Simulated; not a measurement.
**CmSe2: geometry relaxation (part 1 of 2)**

System: CmSe2 (P4/nmm, 6 atoms in the cell).
Method: DFT PBE+U, scalar-relativistic, plane waves, PAW, Ueff = 2 eV on Cm f, spin-polarised.

It belongs to a series of runs on one base structure; here: volume 24.804 Å³/atom. Figures and captions count atoms from 1; the log counts them from 0 in places.

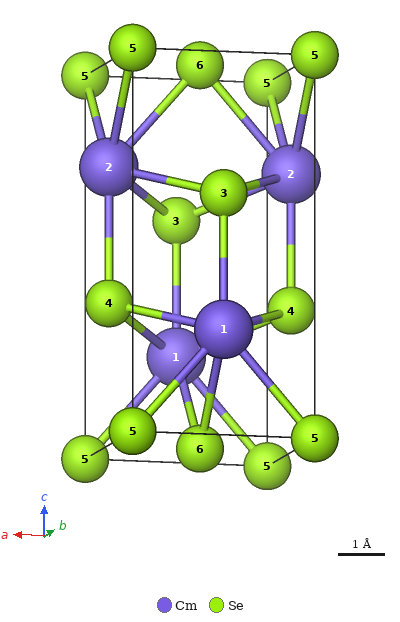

*The structure as given in the input (ball-and-stick view of the cell of the calculation, seen at an oblique angle; atoms are numbered from 1 in the order of the input).*

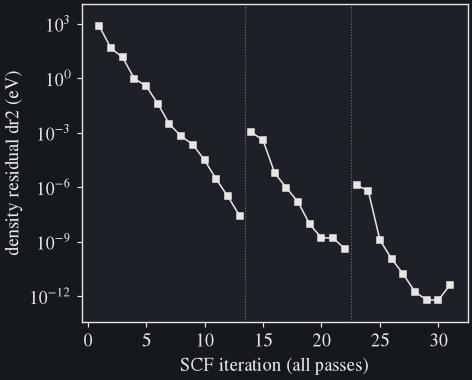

*Convergence of the self-consistent field: density residual dr2 against the SCF iteration. The dotted lines part the SCF passes of the relaxation: geometry steps, rejected trials and re-solves on a re-selected basis.*

The passes take 13, 9 and 9 iterations.

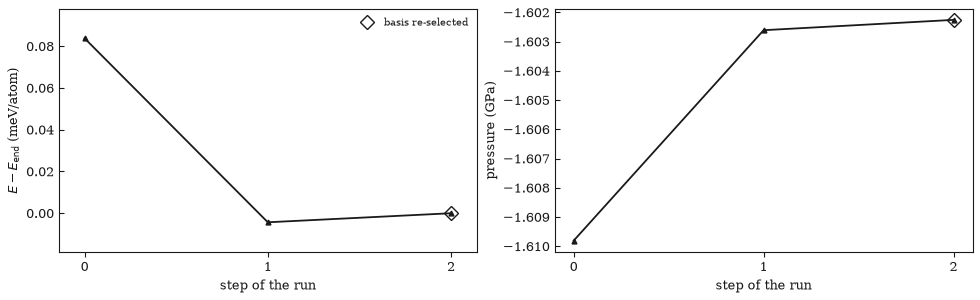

*Progress of the relaxation, step by step (the first geometry is step 0 here and step 1 in the log).*

No atom moves by more than 0.005 Å relative to the cell. Distances before and after: Cm1–Se3 3.050 → 3.065 Å. The space group stays P4/nmm (No. 129). After 1 geometry step the energy has fallen by 0.1 meV per atom. The largest force component goes from 0.019 to 0.004 eV/Å. The pressure goes from −1.61 to −1.60 GPa. A last SCF at the same geometry on a re-selected plane-wave basis shifts the energy by +0.0 meV per atom. (Atoms are counted from 1 in the order of the input.)

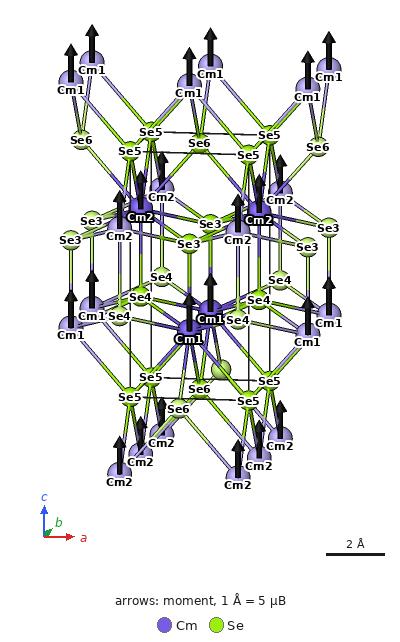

*Magnetic moments of the sites as black arrows (ball-and-stick view of the cell of the calculation, seen slightly off an axis; neighbours outside the cell are drawn fainter; atoms are numbered from 1 in the order of the input); small moments hardly show. The run is collinear, so the axis drawn is arbitrary.*

Site moments: Cm1, Cm2 (6.82 μB). They are counted near the atoms and needn't add up to the moment of the cell.

The input that produced these results follows, with the program's output.

**Input**
```yaml
crystal:
  lattice:
    - [4.1643023577, 0.0, 0.0]
    - [0.0, 4.1643023577, 0.0]
    - [0.0, 0.0, 8.5821659018]
  atoms:
    - { symbol: Cm, position: [0.5, 0.0, 0.2751055713], spin: 7.51 }
    - { symbol: Cm, position: [0.0, 0.5, 0.7248944287], spin: 7.51 }
    - { symbol: Se, position: [0.5, 0.0, 0.6304551328] }
    - { symbol: Se, position: [0.0, 0.5, 0.3695448672] }
    - { symbol: Se, position: [0.0, 0.0, 0.0] }
    - { symbol: Se, position: [0.5, 0.5, 0.0] }
basis:
  ecutwfc: 420
  ecutrho_ratio: 4
kpoints:
  mp_grid: { grid: [4, 4, 4] }
hamiltonian:
  xc: pbe
  hubbard:
    sites:
      - { species: Cm, l: f, u_eff: 2.0, starting_ns: start.occupation_matrices }
    ns_hold: { iters: 6 }
scf:
  occupations: { method: gaussian, width: 0.05 }
  lower_state_search: "off"
output:
  forces: true
  stress: true
  eigenvalues: true
  populations: true
magnetization:
  spin_polarized: true
relax:
  f_tol: 0.01
  max_steps: 40
  cell: { stress_tol: 0.1, fix: [volume] }
```

Run as:
```bash
dft run input.yaml --threads 4 --pin off --max-ram 8192MiB --backend cpu --events-out ev --progress --plain --runs-dir out
```

**The program's output**
```
Cm: projections on atomic orbitals take those of the free atom [Xe 4f14 5d10] 5f7 6s2 6p6 6d1 7s2, of charge +0.00 (hamiltonian.pseudopotentials.projection_atoms); the dataset's partial waves leave at most 1.5e-4 of an orbital's norm unspanned inside its sphere
Se: projections on atomic orbitals take those of the free atom [Ar] 3d10 4s2 4p4, of charge +0.00 (hamiltonian.pseudopotentials.projection_atoms); the dataset's partial waves leave at most 2.3e-6 of an orbital's norm unspanned inside its sphere
hamiltonian.hubbard.sites[].starting_ns: atoms 0, 1 take their starting occupation matrices from start.occupation_matrices, whose run converged (SHA-256 )
Engine: dft, aarch64-unknown-linux-gnu
Pseudopotentials: kind: paw
Pseudopotential: Cm, paw, valence charge 18, recommended cutoff 420 eV (normal), Cm.paw
Pseudopotential: Se, paw, valence charge 16, recommended cutoff 420 eV (normal), Se.paw
Functional definition: PBE
  parameter kappa = 0.804
  parameter beta = 0.06672455060314922
  exchange = pbe_x(kappa = kappa, mu = beta*pi^2/3)
  correlation = pbe_c(beta = beta)
Crystal: 6 atoms, lattice volume = 148.827 Å³
Basis set: ecut = 420 eV, 2845 PW (Γ), exchange–correlation on 60×60×120 points (8 copies of the dense FFT grid, shifted against one another)
Bands: 70, of which v1, the nominal top of the filled ones, is band 50 counted from 1 (49 counted from 0)
Symmetry: 16 space group operations
Space group: P4/nmm (ITA 129), of the structure as read, at distance tolerance 5.3e-5 Å
Magnetic group: BNS 129.411 (UNI 1071), of the structure as read, at distance tolerance 5.3e-5 Å
k-points: 18 of 64
Non-local potential: Cm, projectors of the file, l = 0: 3, l = 1: 2, l = 2: 2, l = 3: 3
Non-local potential: Se, projectors of the file, l = 0: 2, l = 1: 2, l = 2: 3, l = 3: 1
PAW form: soft (Blöchl's): semilocal exchange-correlation on the pseudo side does not see the compensation charge
PAW one-centre angular grid: Cm, 590 points (default); XC on 64 Gauss nodes
PAW one-centre angular grid: Se, 590 points (default); XC on 64 Gauss nodes
Initial density: superposition of atomic densities (chi_scale 0.1, normalization cell, long waves kept (reshape's long-wave potential 0.40 eV rms))
Starting moments: Σ|m| = 15.02 μB on 2 of 6 sites
Initial wavefunctions: pseudopotential atomic-orbital guess
Functional: x = pbe(κ = 0.804, μ = 0.2195149727645171), c = pbe(β = 0.06672455060314922)
SCF iter   1: F=—  HF=-54298.471271 eV  |F-HF|=—  |Δ(HF+E_count)|=         —  Δρ=4.11e-1 (↑1.36e-1 ↓4.11e-1)  dr2=7.45e2  dr2_m=3.22e1  M=3.116 μB ∫|m|=3.135 μB  β_m=0.30  ethr=3.10e-3  ⟨swp⟩=5.9  Hψ=8298  notcnv=0  defer=3
preconditioner: auto → Kerker (q_TF=auto, 2.553 Å⁻¹)  [metal: Δε(μ)=0.019 eV  Ē_g=10.075 eV  σ=0.050 eV  W_gap=0.21  n_scr=38 (ndim 8)  ℏωp=21.5 eV  f_vac=0.000  D(μ)=10.65/eV (n_scr^D=116)]
spin=Collinear: Kerker preconditioning applied to the charge; magnetization (m = ρ↑ − ρ↓) channel mixes plain (no charge-response kernel on spin).
SCF iter   2: F=—  HF=-54281.076854 eV  |F-HF|=—  |Δ(HF+E_count)|=    1.74e1  Δρ=1.97e-1 (↑3.30e-2 ↓1.97e-1)  dr2=4.59e1  dr2_m=1.53e1  M=13.906 μB ∫|m|=14.237 μB  β_m=1.00  ethr=3.10e-3  ⟨swp⟩=4.8  Hψ=6822  notcnv=0  defer=339
preconditioner: auto → Resta (q_TF=auto, 2.553 Å⁻¹)  ε∞=4.8  [insulator: Δε(μ)=0.067 eV  Ē_g=11.695 eV  σ=0.050 eV  W_gap=0.63  n_scr=38 (ndim 8)  ℏωp=22.8 eV  f_vac=0.000  D(μ)=1.76/eV (n_scr^D=2)  ε∞_Penn≈4.8]
spin=Collinear: Resta preconditioning applied to the charge; magnetization (m = ρ↑ − ρ↓) channel mixes plain (no charge-response kernel on spin).
SCF iter   3: F=—  HF=-54265.802732 eV  |F-HF|=—  |Δ(HF+E_count)|=    1.53e1  Δρ=7.94e-2 (↑2.95e-2 ↓7.94e-2)  dr2=1.40e1  dr2_m=9.69e-1  M=14.000 μB ∫|m|=14.595 μB  β_m=1.00  ethr=3.10e-3  ⟨swp⟩=3.9  Hψ=5509  notcnv=0  defer=291
SCF iter   4: F=—  HF=-54266.664116 eV  |F-HF|=—  |Δ(HF+E_count)|=   8.61e-1  Δρ=2.58e-2 (↑1.03e-2 ↓2.58e-2)  dr2=9.62e-1  dr2_m=2.60e-1  M=14.000 μB ∫|m|=14.453 μB  β_m=0.30  ethr=3.10e-3  ⟨swp⟩=3.4  Hψ=5607  notcnv=0  defer=321
Mixer restart at iter 4: flushing history
spin-set hold released at iteration 4 (site moments contracting): the magnetisation degrees of freedom join the quasi-Newton model from the next iteration; the mixer history was flushed
SCF iter   5: F=—  HF=-54270.173264 eV  |F-HF|=—  |Δ(HF+E_count)|=    3.51e0  Δρ=1.70e-2 (↑8.13e-3 ↓1.70e-2)  dr2=3.81e-1  dr2_m=1.32e-1  M=14.000 μB ∫|m|=14.416 μB  β_m=0.65  ethr=9.62e-4  ⟨swp⟩=2.1  Hψ=3652  notcnv=0  defer=323
SCF iter   6: F=—  HF=-54273.348865 eV  |F-HF|=—  |Δ(HF+E_count)|=    3.18e0  Δρ=2.71e-3 (↑2.71e-3 ↓2.11e-3)  dr2=4.05e-2  dr2_m=7.42e-4  M=14.000 μB ∫|m|=14.332 μB  β_m=0.58  ethr=3.81e-4  ⟨swp⟩=2.8  Hψ=5475  notcnv=0  defer=325
SCF iter   7: F=—  HF=-54273.337017 eV  |F-HF|=—  |Δ(HF+E_count)|=   1.18e-2  Δρ=9.07e-4 (↑7.23e-4 ↓9.07e-4)  dr2=2.96e-3  dr2_m=2.19e-4  M=14.000 μB ∫|m|=14.312 μB  β_m=0.58  ethr=4.05e-5  ⟨swp⟩=2.5  Hψ=4472  notcnv=0  defer=321
Mixer restart at iter 7: flushing history
SCF iter   8: F=—  HF=-54273.338241 eV  |F-HF|=—  |Δ(HF+E_count)|=         —  Δρ=3.97e-4 (↑3.89e-4 ↓3.97e-4)  dr2=6.51e-4  dr2_m=3.67e-5  M=14.000 μB ∫|m|=14.294 μB  β_m=0.58  ethr=2.96e-6  ⟨swp⟩=2.0  Hψ=3573  notcnv=0  defer=321
SCF iter   9: F=—  HF=-54273.338504 eV  |F-HF|=—  |Δ(HF+E_count)|=   2.63e-4  Δρ=2.25e-4 (↑2.07e-4 ↓2.25e-4)  dr2=2.25e-4  dr2_m=1.12e-5  M=14.000 μB ∫|m|=14.289 μB  β_m=0.79  ethr=6.51e-7  ⟨swp⟩=1.6  Hψ=2586  notcnv=0  defer=321
SCF iter  10: F=—  HF=-54273.338664 eV  |F-HF|=—  |Δ(HF+E_count)|=   1.60e-4  Δρ=8.23e-5 (↑8.23e-5 ↓5.85e-5)  dr2=3.17e-5  dr2_m=8.63e-7  M=14.000 μB ∫|m|=14.282 μB  β_m=0.73  ethr=2.25e-7  ⟨swp⟩=2.0  Hψ=3090  notcnv=0  defer=321
SCF iter  11: F=—  HF=-54273.338665 eV  |F-HF|=—  |Δ(HF+E_count)|=   1.09e-6  Δρ=2.29e-5 (↑2.29e-5 ↓2.04e-5)  dr2=2.77e-6  dr2_m=4.85e-8  M=14.000 μB ∫|m|=14.281 μB  β_m=0.86  ethr=3.17e-8  ⟨swp⟩=2.0  Hψ=4164  notcnv=0  defer=321
SCF iter  12: F=—  HF=-54273.338667 eV  |F-HF|=—  |Δ(HF+E_count)|=   2.29e-6  Δρ=6.02e-6 (↑6.02e-6 ↓5.74e-6)  dr2=3.10e-7  dr2_m=4.49e-10  M=14.000 μB ∫|m|=14.281 μB  β_m=0.86  ethr=2.77e-9  ⟨swp⟩=2.5  Hψ=3454  notcnv=0  defer=321
SCF iter  13: F=-54273.338668 eV  HF=-54273.338668 eV  |F-HF|=4.15e-8  |Δ(HF+E_count)|=   1.39e-7  Δρ=2.03e-6 (↑1.77e-6 ↓2.03e-6)  dr2=2.75e-8  dr2_m=7.00e-10  M=14.000 μB ∫|m|=14.281 μB  ethr=1.00e-10  ⟨swp⟩=10.4  Hψ=11739  notcnv=0
SCF 1 converged in 13 iterations: F = -54273.338668 eV  dr2 = 2.75e-8
  greatest PAW one-centre occupation: 1.000 electrons in one spin orbital (limit 2), on the Se atom at site 5 (counted from 0), in its partial waves of l = 2
relax step   1: F+E_penalty+E_count = -54273.33866754 eV  Δ(F+E_penalty+E_count) = +0.000e0 eV  max|allowed force component| = 1.880e-2 eV/Å  Δτ_max = 0.0000 Å  P = -1.610 GPa  Ω = 148.827 Å³  fix = [volume]  reactions: volume -1.610 GPa  (13 SCF iters, dr2 threshold 1.00e-7 eV, accepted)
Basis set: ecut = 420 eV, 2861 PW (Γ), exchange–correlation on 60×60×120 points (8 copies of the dense FFT grid, shifted against one another)
Initial density: handed on by an earlier stage of this run
Starting moments: Σ|m| = 15.02 μB on 2 of 6 sites; this step starts from the density that it was given
Initial wavefunctions: those handed on with the density
iter 1 solved again at ethr=9.50e-7 eV; its pass at ethr=3.10e-3 eV (dr2=9.50e-4 eV) is discarded
SCF iter   1: F=—  HF=-54273.338558 eV  |F-HF|=—  |Δ(HF+E_count)|=         —  Δρ=1.02e-3 (↑1.02e-3 ↓9.92e-4)  dr2=1.08e-3  dr2_m=1.29e-3  M=14.000 μB ∫|m|=14.282 μB  β_m=0.30  ethr=9.50e-7  ⟨swp⟩=2.6  Hψ=9930  notcnv=0
preconditioner: auto → Resta (q_TF=auto, 2.553 Å⁻¹)  ε∞=4.8  [insulator: Δε(μ)=0.095 eV  Ē_g=11.709 eV  σ=0.050 eV  W_gap=0.72  n_scr=38 (ndim 8)  ℏωp=22.8 eV  f_vac=0.002  D(μ)=0.64/eV (n_scr^D=2)  ε∞_Penn≈4.8]
spin=Collinear: Resta preconditioning applied to the charge; magnetization (m = ρ↑ − ρ↓) channel mixes plain (no charge-response kernel on spin).
SCF iter   2: F=—  HF=-54273.338833 eV  |F-HF|=—  |Δ(HF+E_count)|=   2.75e-4  Δρ=7.22e-4 (↑7.15e-4 ↓7.22e-4)  dr2=3.90e-4  dr2_m=6.70e-4  M=14.000 μB ∫|m|=14.282 μB  β_m=0.63  ethr=9.50e-7  ⟨swp⟩=1.8  Hψ=2653  notcnv=0
SCF iter   3: F=—  HF=-54273.339193 eV  |F-HF|=—  |Δ(HF+E_count)|=   3.61e-4  Δρ=7.90e-5 (↑5.90e-5 ↓7.90e-5)  dr2=6.11e-6  dr2_m=5.67e-6  M=14.000 μB ∫|m|=14.282 μB  β_m=0.69  ethr=3.90e-7  ⟨swp⟩=2.0  Hψ=4307  notcnv=0
SCF iter   4: F=—  HF=-54273.339197 eV  |F-HF|=—  |Δ(HF+E_count)|=   3.15e-6  Δρ=1.26e-5 (↑9.72e-6 ↓1.26e-5)  dr2=9.24e-7  dr2_m=4.51e-8  M=14.000 μB ∫|m|=14.282 μB  β_m=0.68  ethr=6.11e-9  ⟨swp⟩=2.0  Hψ=4315  notcnv=0
SCF iter   5: F=—  HF=-54273.339196 eV  |F-HF|=—  |Δ(HF+E_count)|=   1.17e-7  Δρ=6.00e-6 (↑4.84e-6 ↓6.00e-6)  dr2=1.54e-7  dr2_m=1.20e-8  M=14.000 μB ∫|m|=14.282 μB  β_m=0.83  ethr=9.24e-10  ⟨swp⟩=2.0  Hψ=4239  notcnv=0
SCF iter   6: F=—  HF=-54273.339196 eV  |F-HF|=—  |Δ(HF+E_count)|=   4.24e-8  Δρ=1.21e-6 (↑1.11e-6 ↓1.21e-6)  dr2=8.97e-9  dr2_m=2.26e-10  M=14.000 μB ∫|m|=14.282 μB  β_m=0.91  ethr=1.54e-10  ⟨swp⟩=2.0  Hψ=3861  notcnv=0
SCF iter   7: F=—  HF=-54273.339196 eV  |F-HF|=—  |Δ(HF+E_count)|=   2.66e-9  Δρ=6.56e-7 (↑6.56e-7 ↓3.72e-7)  dr2=1.65e-9  dr2_m=4.70e-11  M=14.000 μB ∫|m|=14.282 μB  β_m=0.91  ethr=8.97e-12  ⟨swp⟩=1.6  Hψ=6558  notcnv=0
Mixer restart at iter 7: flushing history
SCF iter   8: F=—  HF=-54273.339196 eV  |F-HF|=—  |Δ(HF+E_count)|=         —  Δρ=6.38e-7 (↑6.38e-7 ↓3.71e-7)  dr2=1.59e-9  dr2_m=4.21e-11  M=14.000 μB ∫|m|=14.282 μB  β_m=0.91  ethr=1.65e-12  ⟨swp⟩=1.0  Hψ=2520  notcnv=0
SCF iter   9: F=-54273.339197 eV  HF=-54273.339197 eV  |F-HF|=4.37e-9  |Δ(HF+E_count)|=   3.87e-7  Δρ=5.48e-7 (↑5.48e-7 ↓3.77e-7)  dr2=4.09e-10  dr2_m=1.75e-10  M=14.000 μB ∫|m|=14.282 μB  ethr=1.59e-12  ⟨swp⟩=2.5  Hψ=4747  notcnv=0
SCF 2 converged in 9 iterations: F = -54273.339197 eV  dr2 = 4.09e-10
relax step   2: F+E_penalty+E_count = -54273.33919688 eV  Δ(F+E_penalty+E_count) = -5.293e-4 eV  max|allowed force component| = 4.038e-3 eV/Å  Δτ_max = 0.0037 Å  P = -1.603 GPa  Ω = 148.827 Å³  energy of the carried Pulay correction = +1.648e-17 eV  fix = [volume]  reactions: volume -1.603 GPa  (9 SCF iters, dr2 threshold 1.46e-7 eV, accepted)
Initial wavefunctions: pseudopotential atomic-orbital guess (no wavefunctions were taken with the density)
iter 1 solved again at ethr=3.35e-8 eV; its pass at ethr=3.10e-3 eV (dr2=3.35e-5 eV) is discarded
```

Time and hardware: the PBE+U fixed-volume relaxation behind this (6 atoms in its input) needed 29 s (wall time) on 4 threads of Arm Neoverse V2, with a peak memory of 0.81 GiB. The host was shared with other jobs. The program was a development build.
